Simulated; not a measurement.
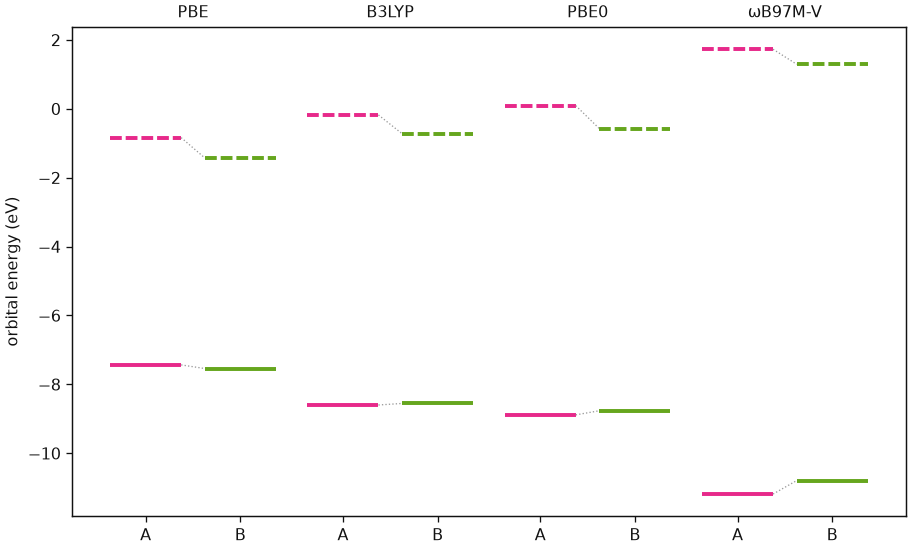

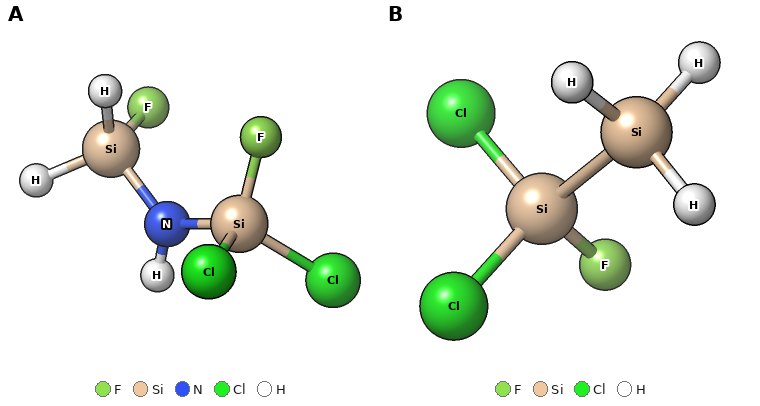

One change: A, Si₂NH₃Cl₂F₂ (SMILES F[SiH2]N[Si](F)(Cl)Cl), becomes B, Si₂H₃Cl₂F (SMILES F[Si]([SiH3])(Cl)Cl). SiNH₃F (bound through N) on Si is replaced by SiH₃. HOMO (solid) and LUMO (dashed) computed in def2-TZVPP at PBE0-D4/def2-TZVP geometries, both minima by their frequencies, gas phase. Empty levels above zero depend strongly on the basis.

> What does the change do to HOMO and LUMO?

PBE: the HOMO falls by 0.11 eV, the LUMO falls by 0.59 eV, and the separation goes from 6.60 to 6.11 eV. B3LYP: the HOMO rises by 0.05 eV, the LUMO falls by 0.55 eV, and the separation goes from 8.42 to 7.83 eV. PBE0: the HOMO rises by 0.12 eV, the LUMO falls by 0.67 eV, and the separation goes from 8.98 to 8.19 eV. ωB97M-V: the HOMO rises by 0.39 eV, the LUMO falls by 0.44 eV, and the separation goes from 12.91 to 12.08 eV.

> Do the functionals agree on the effect?

Not on every direction; the HOMO shift lies between −0.11 and 0.39 eV and the LUMO shift between −0.67 and −0.44 eV, while the separations themselves differ by up to 6.3 eV between functionals.

Caveats: one conformer of each flexible molecule.
